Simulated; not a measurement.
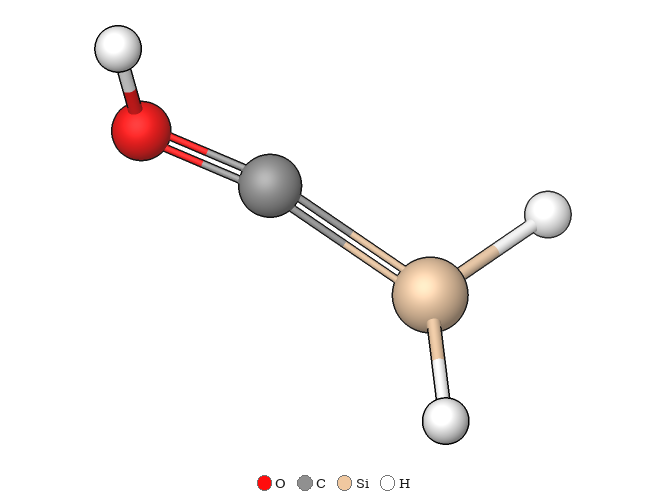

State: charge +1, singlet. Computed geometry: PBE0-D4/def2-TZVP optimisation. No frequency run is at hand to confirm it as a minimum. Level of theory: RKS PBE0-D4/def2-TZVPP.

Question: What is the HOMO energy (Kohn–Sham orbital)?

Answer: −12.89 eV.

Question: Give the HOMO–LUMO gap at this level.

Answer: 3.94 eV.

The PBE0-D4/def2-TZVPP run behind this (6 atoms in its input) needed 1.4 s of wall time on 2 threads of Arm Neoverse V2. The host was shared, and the program was a development build.
